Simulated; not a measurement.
# WH3Cl4OF: nudged elastic band

System: WH3Cl4OF.
Method: RHF/def2-SVP.

It belongs to a series of runs on one base structure; here: band between the two ends. Figures and captions count atoms from 1; the log counts them from 0 in places.

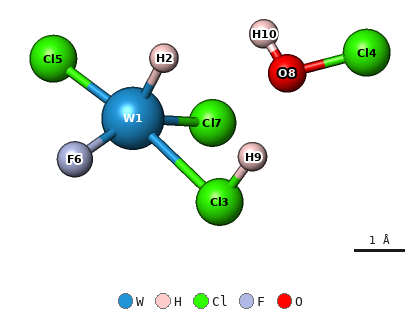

**Figure 1.** The input geometry (ball-and-stick view, seen at a tilt; atoms are numbered from 1 in the order of the input). Sticks mark near contacts. Bond lengths as drawn: Cl–H 1.29 Å, Cl–O 1.67 Å, Cl–W 2.29 to 2.87 Å, F–W 1.84 Å, H–O 0.95 Å and H–W 1.67 Å.

## Input file
```yaml
crystal:
  periodic: [false, false, false]
  atoms:
    - { symbol: W, position_ang: [-0.511827, -1.023864, -0.30691] }
    - { symbol: H, position_ang: [-0.660769, 0.182903, 0.843681] }
    - { symbol: Cl, position_ang: [2.265771, -0.32016, -0.275164] }
    - { symbol: Cl, position_ang: [1.998828, 3.847401, 1.338879] }
    - { symbol: Cl, position_ang: [-2.696058, -1.837471, -0.306859] }
    - { symbol: F, position_ang: [0.206783, -2.407875, 0.663171] }
    - { symbol: Cl, position_ang: [-0.611395, 0.239577, -2.21386] }
    - { symbol: O, position_ang: [1.565521, 2.246389, 1.523108] }
    - { symbol: H, position_ang: [2.180052, 0.748084, 0.440489] }
    - { symbol: H, position_ang: [0.669591, 2.241218, 1.841866] }
basis:
  gaussian: { orbitals: def2-SVP }
hamiltonian:
  xc: hf
neb:
  order_check: false
  images: 5
  f_tol: 0.03
  max_iterations: 60
  final_atoms:
    - { symbol: W, position_ang: [0.15010041, -0.38383568, -0.56623444] }
    - { symbol: H, position_ang: [0.30985197, 0.1161169, 3.27584314] }
    - { symbol: Cl, position_ang: [2.54493581, -0.82435779, -0.54728602] }
    - { symbol: Cl, position_ang: [0.31786573, 2.95714922, 0.40347176] }
    - { symbol: Cl, position_ang: [-2.1011352, 0.40637672, -0.46667213] }
    - { symbol: F, position_ang: [-0.15406923, -1.55229671, 0.79613987] }
    - { symbol: Cl, position_ang: [0.06609888, -0.5382414, -2.84325153] }
    - { symbol: O, position_ang: [0.95172286, 1.44728181, 0.03130776] }
    - { symbol: H, position_ang: [1.91334113, 1.43595403, 0.10482286] }
    - { symbol: H, position_ang: [0.40778464, 0.85205489, 3.36025973] }
  initial_path:
    images:
      - { positions_ang: [[-0.511827, -1.023864, -0.30691], [-0.660769, 0.182903, 0.843681], [2.265771, -0.32016, -0.275164], [1.998828, 3.847401, 1.338879], [-2.696058, -1.837471, -0.306859], [0.206783, -2.407875, 0.663171], [-0.611395, 0.239577, -2.21386], [1.565521, 2.246389, 1.523108], [2.180052, 0.748084, 0.440489], [0.669591, 2.241218, 1.841866]] }
      - { positions_ang: [[-0.34120788, -0.68607677, -0.2006372], [-0.42658631, 0.12375664, 1.25626259], [2.30690047, -0.20276799, -0.19564797], [1.31826789, 3.35795011, 0.89069873], [-2.59373822, -1.24265422, -0.18442843], [0.14893003, -2.2253015, 0.45061692], [-0.42365408, 0.15007241, -2.26841812], [1.52978866, 2.015708, 1.24103266], [2.18919434, 0.87156204, 0.6921444], [0.6986021, 1.75395329, 1.86677744]] }
      - { positions_ang: [[-0.17058875, -0.34828955, -0.09436441], [-0.19240362, 0.06461028, 1.66884417], [2.34802994, -0.08537598, -0.11613195], [0.63770777, 2.86849923, 0.44251846], [-2.49141845, -0.64783744, -0.06199786], [0.09107706, -2.042728, 0.23806284], [-0.23591316, 0.06056782, -2.32297624], [1.49405632, 1.78502699, 0.95895732], [2.19833669, 0.99504008, 0.9437998], [0.72761319, 1.26668857, 1.89168888]] }
      - { positions_ang: [[3.037e-05, -0.01050232, 0.01190839], [0.04177908, 0.00546392, 2.08142576], [2.38915941, 0.03201603, -0.03661592], [-0.04285234, 2.37904834, -0.00566181], [-2.38909867, -0.05302066, 0.0604327], [0.0332241, -1.8601545, 0.02550876], [-0.04817225, -0.02893677, -2.37753436], [1.45832398, 1.55434599, 0.67688198], [2.20747903, 1.11851812, 1.19545519], [0.75662429, 0.77942386, 1.91660032]] }
      - { positions_ang: [[0.05005372, -0.13494677, -0.18080589], [0.13113671, 0.04234825, 2.47956488], [2.44108488, -0.25344191, -0.20683929], [0.07738702, 2.57174864, 0.13071605], [-2.29311085, 0.1001118, -0.11526891], [-0.02920701, -1.75753524, 0.28238579], [-0.01008187, -0.19870498, -2.53277342], [1.28945694, 1.51865793, 0.46169057], [2.10943307, 1.22433009, 0.83191108], [0.64034441, 0.8036342, 2.39782012]] }
      - { positions_ang: [[0.10007706, -0.25939122, -0.37352016], [0.22049434, 0.07923257, 2.87770401], [2.49301034, -0.53889985, -0.37706265], [0.19762637, 2.76444893, 0.2670939], [-2.19712302, 0.25324426, -0.29097052], [-0.09163812, -1.65491597, 0.53926283], [0.02800851, -0.36847319, -2.68801248], [1.1205899, 1.48296987, 0.24649917], [2.0113871, 1.33014206, 0.46836697], [0.52406452, 0.82784455, 2.87903993]] }
      - { positions_ang: [[0.15010041, -0.38383568, -0.56623444], [0.30985197, 0.1161169, 3.27584314], [2.54493581, -0.82435779, -0.54728602], [0.31786573, 2.95714922, 0.40347176], [-2.1011352, 0.40637672, -0.46667213], [-0.15406923, -1.55229671, 0.79613987], [0.06609888, -0.5382414, -2.84325153], [0.95172286, 1.44728181, 0.03130776], [1.91334113, 1.43595403, 0.10482286], [0.40778464, 0.85205489, 3.36025973]] }
```

Hardware: 4 threads of Arm Neoverse V2, 24 GiB of memory available, shared host.

Launch command:
```bash
dft run input.yaml --threads 4 --pin off --max-ram 5120MiB --backend cpu --events-out ev --progress --plain --runs-dir out
```

## Log
```
Engine: dft, aarch64-unknown-linux-gnu
Functional definition: HF
  exchange = exact_x
  correlation = 0
1480 factors; integrals over basis functions are off by at most 3.1e-4 eV
mean field evaluation 1: about -56587.7757 eV, gradient 4.1e1 eV
mean field evaluation 2: about -56588.0752 eV, gradient 4.1e1 eV
mean field evaluation 4: about -56592.1172 eV, gradient 4.6e0 eV
mean field evaluation 8: about -56592.2125 eV, gradient 4.4e-1 eV
mean field evaluation 16: about -56592.2148 eV, gradient 1.4e-5 eV
mean field evaluation 32: about -56590.1014 eV, gradient 6.6e0 eV
mean field evaluation 64: about -56590.3218 eV, gradient 1.0e0 eV
mean field -56592.21476699 eV, -2079.7255331061 hartree, gradient 1.4e-5 eV, S^2 0.000000; 1 other end points of the search recorded, 0 dependent functions left out
the calculation of the forces begins
reference -56592.21476699 eV, -2079.7255331061 hartree; 51, 51 occupied and 96, 96 virtual orbitals, 1480 factors
1480 factors; integrals over basis functions are off by at most 1.3e-3 eV
mean field evaluation 96: about -56592.6223 eV, gradient 2.7e-5 eV
mean field evaluation 128: about -56574.3473 eV, gradient 3.9e1 eV
mean field evaluation 160: about -56588.6753 eV, gradient 1.1e1 eV
mean field evaluation 192: about -56578.9648 eV, gradient 9.1e0 eV
mean field evaluation 224: about -56576.0781 eV, gradient 7.2e0 eV
mean field -56592.62230391 eV, -2079.7405098114 hartree, gradient 6.0e-5 eV, S^2 0.000000; 0 other end points of the search recorded, 0 dependent functions left out
[... from here on the field's lines of each further geometry are left out, up to the last ...]
NEB iter   1: max|band force component| = 1.607e1 eV/Å  barrier→ = 8.2688 eV  barrier← = 8.6763 eV  Δτ_max = 0.2000 Å  (1697 SCF iters)
NEB iter   2: max|band force component| = 6.988e0 eV/Å  barrier→ = 5.9539 eV  barrier← = 6.3615 eV  Δτ_max = 0.2000 Å  (430 SCF iters)
NEB iter   3: max|band force component| = 2.478e0 eV/Å  barrier→ = 5.5240 eV  barrier← = 5.9315 eV  Δτ_max = 0.2000 Å  (428 SCF iters)
NEB iter   4: max|band force component| = 1.433e0 eV/Å  barrier→ = 5.1454 eV  barrier← = 5.5529 eV  Δτ_max = 0.1955 Å  (433 SCF iters)
NEB iter   5: max|band force component| = 2.454e0 eV/Å  barrier→ = 4.5231 eV  barrier← = 4.9307 eV  Δτ_max = 0.1006 Å  (412 SCF iters)
NEB iter   6: max|band force component| = 2.973e0 eV/Å  barrier→ = 3.8836 eV  barrier← = 4.2911 eV  Δτ_max = 0.1027 Å  (420 SCF iters)
NEB iter   7: max|band force component| = 2.769e0 eV/Å  barrier→ = 3.0029 eV  barrier← = 3.4104 eV  Δτ_max = 0.2000 Å  (411 SCF iters)
NEB iter   8: max|band force component| = 5.328e0 eV/Å  barrier→ = 1.7601 eV  barrier← = 2.1676 eV  Δτ_max = 0.0995 Å  (419 SCF iters)
NEB iter   9: max|band force component| = 1.485e0 eV/Å  barrier→ = 1.4219 eV  barrier← = 1.8294 eV  Δτ_max = 0.1987 Å  (402 SCF iters)
NEB iter  10: max|band force component| = 2.942e0 eV/Å  barrier→ = 1.4053 eV  barrier← = 1.8129 eV  Δτ_max = 0.1036 Å  (405 SCF iters)
NEB iter  11: max|band force component| = 1.470e0 eV/Å  barrier→ = 1.1423 eV  barrier← = 1.5498 eV  Δτ_max = 0.2000 Å  (403 SCF iters)
NEB iter  12: max|band force component| = 1.082e0 eV/Å  barrier→ = 1.2218 eV  barrier← = 1.6293 eV  Δτ_max = 0.1961 Å  (410 SCF iters)
NEB iter  13: max|band force component| = 1.410e0 eV/Å  barrier→ = 1.0610 eV  barrier← = 1.4686 eV  Δτ_max = 0.1002 Å  (401 SCF iters)
NEB iter  14: max|band force component| = 6.744e-1 eV/Å  barrier→ = 1.1252 eV  barrier← = 1.5328 eV  Δτ_max = 0.2000 Å  (408 SCF iters)
NEB iter  15: max|band force component| = 1.216e0 eV/Å  barrier→ = 1.3071 eV  barrier← = 1.7147 eV  Δτ_max = 0.1005 Å  (390 SCF iters)
NEB iter  16: max|band force component| = 7.643e-1 eV/Å  barrier→ = 1.2413 eV  barrier← = 1.6488 eV  Δτ_max = 0.0899 Å  (410 SCF iters)
NEB iter  17: max|band force component| = 4.572e-1 eV/Å  barrier→ = 1.2155 eV  barrier← = 1.6231 eV  CI = image 2  Δτ_max = 0.0992 Å  (413 SCF iters)
NEB iter  18: max|band force component| = 4.579e-1 eV/Å  barrier→ = 1.1521 eV  barrier← = 1.5596 eV  CI = image 2  Δτ_max = 0.0994 Å  (400 SCF iters)
NEB iter  19: max|band force component| = 3.756e-1 eV/Å  barrier→ = 1.1019 eV  barrier← = 1.5094 eV  CI = image 2  Δτ_max = 0.1005 Å  (405 SCF iters)
NEB iter  20: max|band force component| = 4.707e-1 eV/Å  barrier→ = 1.0528 eV  barrier← = 1.4603 eV  CI = image 2  Δτ_max = 0.0499 Å  (400 SCF iters)
NEB iter  21: max|band force component| = 4.320e-1 eV/Å  barrier→ = 1.0334 eV  barrier← = 1.4409 eV  CI = image 2  Δτ_max = 0.0986 Å  (397 SCF iters)
NEB iter  22: max|band force component| = 4.198e-1 eV/Å  barrier→ = 0.9991 eV  barrier← = 1.4066 eV  CI = image 2  Δτ_max = 0.1961 Å  (393 SCF iters)
NEB iter  23: max|band force component| = 5.241e-1 eV/Å  barrier→ = 0.9709 eV  barrier← = 1.3784 eV  CI = image 2  Δτ_max = 0.1036 Å  (394 SCF iters)
NEB iter  24: max|band force component| = 1.030e0 eV/Å  barrier→ = 1.0012 eV  barrier← = 1.4088 eV  CI = image 2  Δτ_max = 0.0505 Å  (394 SCF iters)
NEB iter  25: max|band force component| = 9.972e-1 eV/Å  barrier→ = 1.0093 eV  barrier← = 1.4168 eV  CI = image 2  Δτ_max = 0.0579 Å  (394 SCF iters)
NEB iter  26: max|band force component| = 7.741e-1 eV/Å  barrier→ = 0.9824 eV  barrier← = 1.3899 eV  CI = image 2  Δτ_max = 0.0535 Å  (385 SCF iters)
NEB iter  27: max|band force component| = 6.715e-1 eV/Å  barrier→ = 0.9501 eV  barrier← = 1.3576 eV  CI = image 2  Δτ_max = 0.0995 Å  (379 SCF iters)
NEB iter  28: max|band force component| = 8.933e-1 eV/Å  barrier→ = 0.9641 eV  barrier← = 1.3717 eV  CI = image 2  Δτ_max = 0.0503 Å  (398 SCF iters)
NEB iter  29: max|band force component| = 7.588e-1 eV/Å  barrier→ = 0.9701 eV  barrier← = 1.3776 eV  CI = image 2  Δτ_max = 0.0276 Å  (385 SCF iters)
NEB iter  30: max|band force component| = 4.372e-1 eV/Å  barrier→ = 0.9542 eV  barrier← = 1.3617 eV  CI = image 2  Δτ_max = 0.0306 Å  (390 SCF iters)
NEB iter  31: max|band force component| = 2.596e-1 eV/Å  barrier→ = 0.9460 eV  barrier← = 1.3535 eV  CI = image 2  Δτ_max = 0.0293 Å  (395 SCF iters)
NEB iter  32: max|band force component| = 2.562e-1 eV/Å  barrier→ = 0.9474 eV  barrier← = 1.3550 eV  CI = image 2  Δτ_max = 0.0294 Å  (395 SCF iters)
NEB iter  33: max|band force component| = 2.513e-1 eV/Å  barrier→ = 0.9450 eV  barrier← = 1.3525 eV  CI = image 2  Δτ_max = 0.0549 Å  (398 SCF iters)
NEB iter  34: max|band force component| = 2.152e-1 eV/Å  barrier→ = 0.9407 eV  barrier← = 1.3483 eV  CI = image 2  Δτ_max = 0.0576 Å  (374 SCF iters)
NEB iter  35: max|band force component| = 1.168e-1 eV/Å  barrier→ = 0.9392 eV  barrier← = 1.3467 eV  CI = image 2  Δτ_max = 0.0468 Å  (386 SCF iters)
NEB iter  36: max|band force component| = 6.127e-2 eV/Å  barrier→ = 0.9403 eV  barrier← = 1.3479 eV  CI = image 2  Δτ_max = 0.0146 Å  (376 SCF iters)
NEB iter  37: max|band force component| = 6.220e-2 eV/Å  barrier→ = 0.9403 eV  barrier← = 1.3479 eV  CI = image 2  Δτ_max = 0.0073 Å  (365 SCF iters)
NEB iter  38: max|band force component| = 5.772e-2 eV/Å  barrier→ = 0.9401 eV  barrier← = 1.3476 eV  CI = image 2  Δτ_max = 0.0073 Å  (332 SCF iters)
NEB iter  39: max|band force component| = 4.487e-2 eV/Å  barrier→ = 0.9397 eV  barrier← = 1.3473 eV  CI = image 2  Δτ_max = 0.0073 Å  (346 SCF iters)
the calculation of the forces begins
reference -56592.51912931 eV, -2079.7367182149 hartree; 51, 51 occupied and 96, 96 virtual orbitals, 1485 factors
1484 factors; integrals over basis functions are off by at most 7.3e-4 eV
mean field evaluation 3328: about -56579.3391 eV, gradient 3.3e1 eV
mean field evaluation 3360: about -56590.8298 eV, gradient 1.6e0 eV
mean field -56591.27516617 eV, -2079.6910034127 hartree, gradient 1.9e-5 eV, S^2 0.000000; 1 other end points of the search recorded, 0 dependent functions left out
the calculation of the forces begins
reference -56591.27516617 eV, -2079.6910034127 hartree; 51, 51 occupied and 96, 96 virtual orbitals, 1484 factors
NEB iter  40: max|band force component| = 2.855e-2 eV/Å  barrier→ = 0.9396 eV  barrier← = 1.3471 eV  CI = image 2  Δτ_max = 0.0000 Å  (1077 SCF iters)
```

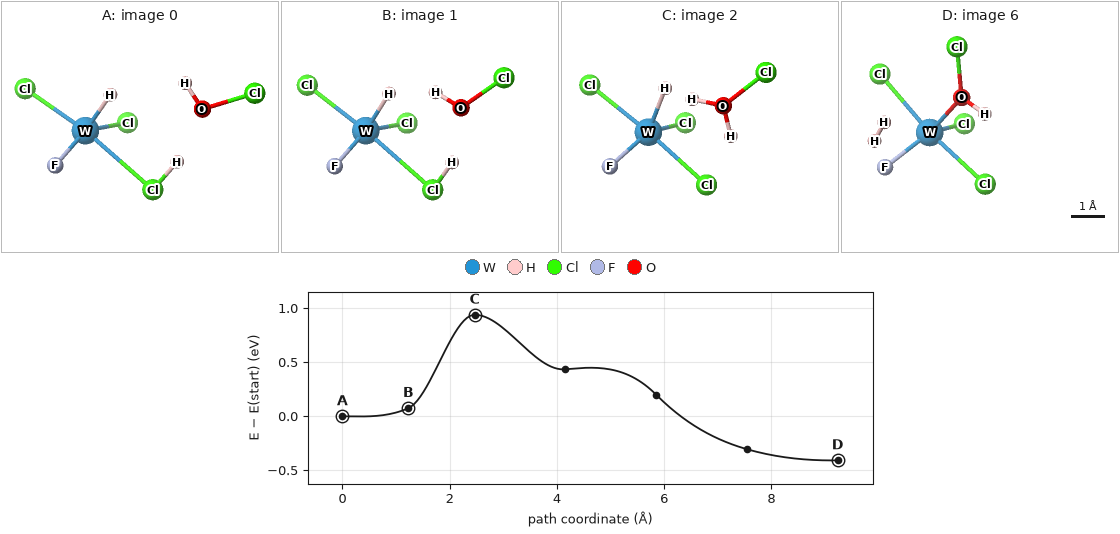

**Figure 2.** Images of the last band (counted from 0; ball-and-stick, seen at a tilt) above the energy along the path; the line is a cubic interpolation that uses the forces. The highest image is number 2, 0.940 eV above the start and 1.347 eV above the end (the climbing image); the end lies 0.408 eV below the start. The path is 9.24 Å long. The band converged in 40 iterations.

```
Total energy: -56591.27516617 eV, -2079.6910034127 hartree
Atom 0 at    -0.159156    -0.702263    -0.177266 Å, force    -0.000817     0.002079     0.002919 eV/Å
Atom 1 at    -0.461159     0.649719     0.914756 Å, force    -0.000338    -0.000210    -0.001946 eV/Å
Atom 2 at     2.324298    -0.349085    -0.329721 Å, force     0.000910     0.003316     0.000764 eV/Å
Atom 3 at     1.339359     3.363271     1.015599 Å, force     0.000716    -0.010761     0.004192 eV/Å
Atom 4 at    -2.482311    -1.163420     0.058847 Å, force     0.000153     0.000292     0.000489 eV/Å
Atom 5 at     0.240812    -2.179800     0.818316 Å, force     0.000854    -0.001530     0.001278 eV/Å
Atom 6 at    -0.398815     0.156628    -2.275860 Å, force    -0.000751    -0.001509    -0.004060 eV/Å
Atom 7 at     1.413843     1.747268     1.453421 Å, force    -0.001157    -0.011348    -0.015167 eV/Å
Atom 8 at     2.133424     1.293245     0.964357 Å, force     0.000879     0.007994     0.005363 eV/Å
Atom 9 at     0.456201     1.100639     1.105951 Å, force    -0.000449     0.011676     0.006169 eV/Å
Dipole moment:     0.531797     1.173298     0.382377 e Å
this run last wrote the band of iteration 40 to [file]
```

## The last band as extended XYZ (Å, eV, eV/Å)
```
10
Properties=species:S:1:pos:R:3:forces:R:3 image=0 energy=-56592.21477
W    -0.5118   -1.0239   -0.3069    0.0103  -0.0085   0.0082
H    -0.6608    0.1829    0.8437    0.0013   0.0060   0.0061
Cl    2.2658   -0.3202   -0.2752   -0.0007   0.0071   0.0070
Cl    1.9988    3.8474    1.3389   -0.0036  -0.0217   0.0029
Cl   -2.6961   -1.8375   -0.3069   -0.0101  -0.0028   0.0000
F     0.2068   -2.4079    0.6632    0.0032  -0.0051   0.0048
Cl   -0.6114    0.2396   -2.2139   -0.0045   0.0111  -0.0221
O     1.5655    2.2464    1.5231    0.0100   0.0266  -0.0035
H     2.1801    0.7481    0.4405    0.0000  -0.0073  -0.0050
H     0.6696    2.2412    1.8419   -0.0060  -0.0053   0.0016
10
Properties=species:S:1:pos:R:3:forces:R:3 image=1 energy=-56592.13835
W    -0.4094   -0.8211   -0.2510   -0.0508  -0.0336  -0.0135
H    -0.5365    0.4532    0.8296   -0.0230  -0.0427  -0.0274
Cl    2.3877   -0.2646   -0.3200    0.0205   0.0232   0.0269
Cl    1.3928    3.5582    1.0997    0.0064   0.0262   0.0168
Cl   -2.6521   -1.4180   -0.0683   -0.0353  -0.0624  -0.0410
F     0.2462   -2.2008    0.7648    0.0002  -0.0009   0.0024
Cl   -0.4897    0.2675   -2.2603   -0.0011   0.0044  -0.0037
O     1.5041    1.9761    1.6210    0.0209   0.0902   0.0264
H     2.3493    0.7325    0.5066    0.0414  -0.1275  -0.1031
H     0.6141    1.6331    1.6263    0.0208   0.1230   0.1164
10
Properties=species:S:1:pos:R:3:forces:R:3 image=2 energy=-56591.27517
W    -0.1592   -0.7023   -0.1773   -0.0008   0.0021   0.0029
H    -0.4612    0.6497    0.9148   -0.0003  -0.0002  -0.0019
Cl    2.3243   -0.3491   -0.3297    0.0009   0.0033   0.0008
Cl    1.3394    3.3633    1.0156    0.0007  -0.0108   0.0042
Cl   -2.4823   -1.1634    0.0588    0.0002   0.0003   0.0005
F     0.2408   -2.1798    0.8183    0.0009  -0.0015   0.0013
Cl   -0.3988    0.1566   -2.2759   -0.0008  -0.0015  -0.0041
O     1.4138    1.7473    1.4534   -0.0012  -0.0113  -0.0152
H     2.1334    1.2932    0.9644    0.0009   0.0080   0.0054
H     0.4562    1.1006    1.1060   -0.0004   0.0117   0.0062
10
Properties=species:S:1:pos:R:3:forces:R:3 image=3 energy=-56591.77933
W    -0.1209   -0.6997   -0.0576   -0.0090   0.0089  -0.0176
H    -0.4957    0.3668    1.4383    0.0005   0.0172  -0.0253
Cl    2.2940   -0.5117   -0.2410    0.0049   0.0058  -0.0063
Cl    0.9223    3.1440    0.2000    0.0143   0.0348   0.0171
Cl   -2.5001   -0.8421    0.1960    0.0015  -0.0247   0.0035
F     0.0752   -2.4029    0.5280    0.0128   0.0053   0.0264
Cl   -0.3665    0.2296   -2.1125   -0.0092  -0.0093   0.0074
O     1.8177    2.3343    1.3544   -0.0103  -0.0400   0.0122
H     2.4741    1.8394    0.8694   -0.0174  -0.0302  -0.0031
H     0.3063    0.4586    1.3732    0.0119   0.0321  -0.0143
10
Properties=species:S:1:pos:R:3:forces:R:3 image=4 energy=-56592.01481
W     0.0897   -0.4616    0.0569    0.0760   0.1033   0.0237
H    -0.2972    0.2141    1.8101    0.0710  -0.0700   0.1381
Cl    2.5208   -0.6310   -0.0584    0.0817  -0.0483   0.0574
Cl    0.7584    3.3898    0.0370   -0.0507   0.1033  -0.0181
Cl   -2.3068   -0.4072    0.2420    0.0648   0.1830  -0.0089
F     0.0109   -2.1952    0.5766   -0.0385   0.0735  -0.0293
Cl   -0.0040    0.3100   -2.0975    0.1376   0.0769   0.0036
O     1.1011    1.8560    0.5930   -0.2578  -0.2116  -0.2465
H     2.0492    1.7163    0.5343   -0.1515  -0.0656  -0.1005
H     0.4844    0.1250    1.8544    0.0675  -0.1445   0.1806
10
Properties=species:S:1:pos:R:3:forces:R:3 image=5 energy=-56592.51913
W     0.2064   -0.3700   -0.2287    0.0132   0.0089  -0.0330
H    -0.1747    0.3455    2.4776    0.0083   0.0034   0.0626
Cl    2.6197   -0.7052   -0.2889    0.0130  -0.0010  -0.0228
Cl    0.3398    3.1130    0.2793   -0.0451  -0.0253   0.0409
Cl   -2.0790    0.2742    0.0532    0.0240   0.0611  -0.0305
F    -0.0453   -1.8585    0.7865   -0.0020   0.0302   0.0048
Cl    0.0693   -0.2100   -2.4993    0.0144  -0.0372  -0.0411
O     0.9805    1.5665    0.2057   -0.0152  -0.0262  -0.0286
H     1.9438    1.5860    0.1895   -0.0129  -0.0100  -0.0212
H     0.5459    0.1746    2.5735    0.0022  -0.0039   0.0689
10
Properties=species:S:1:pos:R:3:forces:R:3 image=6 energy=-56592.62230
W     0.1501   -0.3838   -0.5662   -0.0053   0.0040   0.0199
H     0.3099    0.1161    3.2758    0.0042   0.0116  -0.0003
Cl    2.5449   -0.8244   -0.5473   -0.0023  -0.0012   0.0078
Cl    0.3179    2.9571    0.4035    0.0021  -0.0132  -0.0055
Cl   -2.1011    0.4064   -0.4667   -0.0152   0.0116  -0.0015
F    -0.1541   -1.5523    0.7961    0.0158  -0.0038  -0.0103
Cl    0.0661   -0.5382   -2.8433    0.0022  -0.0066  -0.0116
O     0.9517    1.4473    0.0313   -0.0166   0.0120   0.0040
H     1.9133    1.4360    0.1048    0.0182   0.0000  -0.0031
H     0.4078    0.8521    3.3603   -0.0032  -0.0144   0.0006
```

## Key numbers

```json
{"quantity": "outcome", "value": "converged"}
{"quantity": "highest image above the start", "value": "0.940 eV"}
{"quantity": "highest image above the end", "value": "1.347 eV"}
{"quantity": "wall time", "value": "7.7 min (CPU time 28 min)"}
{"quantity": "peak memory", "value": "0.58 GiB"}
```

Whether the highest image is a saddle point, and of what order, was not checked.
